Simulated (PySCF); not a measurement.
# H₂S, SMILES `S`: electronic structure

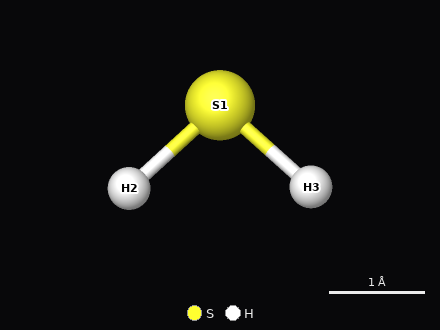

The molecule, with its atoms numbered as below. No frequency check shows the geometry to be a minimum.

Cartesian coordinates (Å):

```
S1       0.0000   -0.1021    0.0000
H2       0.9574    0.8165    0.0000
H3      -0.9574    0.8166    0.0000
```

### 1. Bonding charge

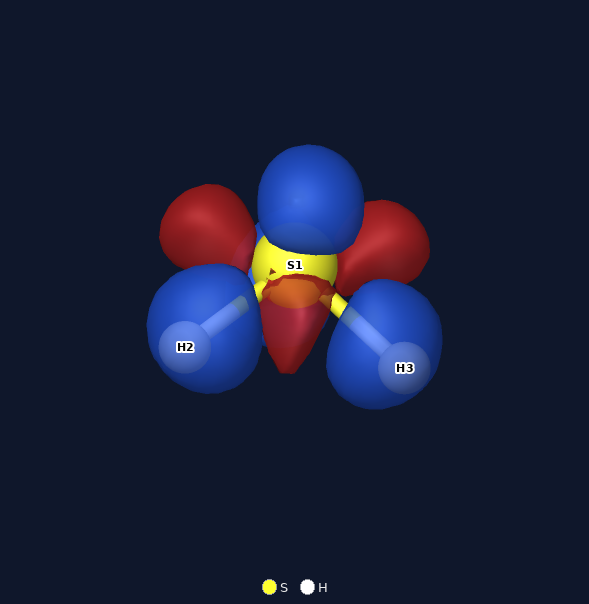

Deformation density (molecule less spherical, spin-averaged free atoms at the same positions), surfaces at ±0.07 e/Å³; blue: gain, red: loss.

Level of theory: PBE/def2-SVP (PySCF), at a geometry from GFN2-xTB.

Question: How much density has each bond gained at its critical point, relative to the free atoms?

Answer: S1–H3 and S1–H2: +0.14 e/Å³ at the bond critical point (bond length 1.33 Å, Mayer order 1.0). In all, 0.6 electrons gather in the regions of gain relative to the promolecule. A small or negative value marks a very polar bond, one between electron-rich atoms, whose free-atom densities already overlap strongly, a long bond to a heavier atom, or a closed-shell contact such as a hydrogen bond.

Question: Where do the Hirshfeld charges lie?

Answer: The highest Hirshfeld charge is on H2 and H3 (+0.05 e), the lowest on S1 (−0.10 e).

```
atom  charge (e)
  S1       −0.10
  H2       +0.05
  H3       +0.05
```

### 2. Local ionisation energy

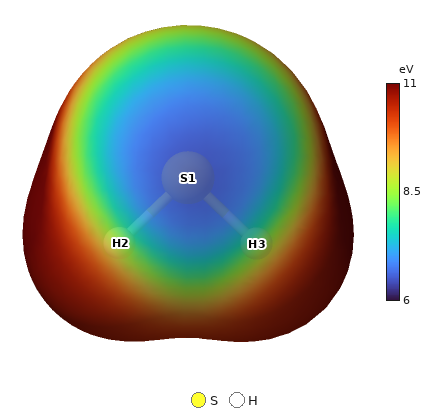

Average local ionisation energy on the surface of electron density 0.001 a.u.

Question: Locate the minima of the map.

Answer: The lowest value is 6.5 eV, 2.2 Å from S1, and at like points elsewhere. For comparison, the highest occupied orbital lies at −5.9 eV.

Question: What volume does the surface enclose, and what is the dipole moment?

Answer: About 46 Å³; the dipole moment is 1.3 D.

### 3. Excited states

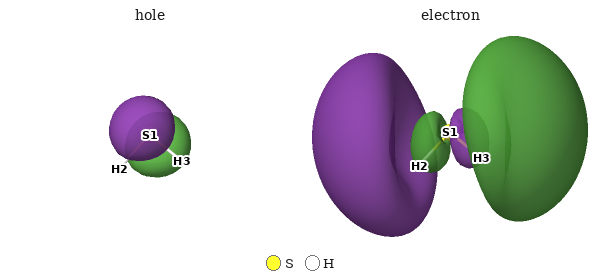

Leading natural transition orbital pair of S₃ (TDA singlet states); the surfaces enclose about 70 % of each orbital's density.

Level of theory: M06-2X/def2-SVPD (PySCF), at a geometry from GFN2-xTB.

Question: Where does the state lie, and where do hole and electron sit?

Answer: 7.73 eV (160 nm), f = 0.000 (dark), diffuse (Rydberg-like) orbital; the leading pair carries 100 %; hole on S1 (90 %) and H2 and H3 (5 % each), electron on S1 (63 %) and H2 and H3 (18 % each) (atom shares of so diffuse an orbital are rough); their centroids lie 0.0 Å apart. In canonical orbitals it is mainly HOMO → LUMO+1 (74 %). The HOMO–LUMO gap is 9.32 eV.

### 4. Localised orbitals

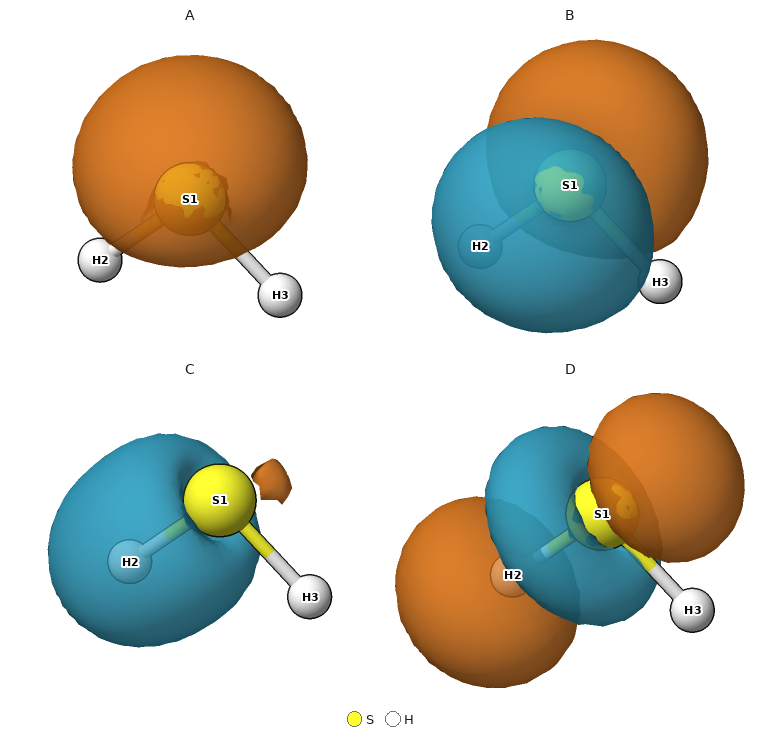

Intrinsic bond orbitals (IBO), occupied and valence-virtual; each surface holds about 80 % of the orbital's density. Energies are diagonal elements of the Fock matrix.

Computed with PySCF, B3LYP/def2-SVP, geometry: GFN2-xTB.

Question: What does each orbital represent in a Lewis picture?

Answer: By panel:
- A: lone pair on S1 (sp0.5-type) (S1 100 %; −13.1 eV)
- B: lone pair on S1 (p-type) (S1 100 %; −6.9 eV)
- C: σ bond S1–H2 (S1 55 %, H2 45 %; −14.5 eV)
- D: σ* orbital H2–S1 (H2 54 %, S1 46 %; 3.9 eV)

The PySCF runs shown took 3.2 s, 23 s and 2 s on 1 thread of Intel(R) Xeon(R) Platinum 8259CL CPU @ 2.50GHz (Skylake/Cascade Lake) (shared host).
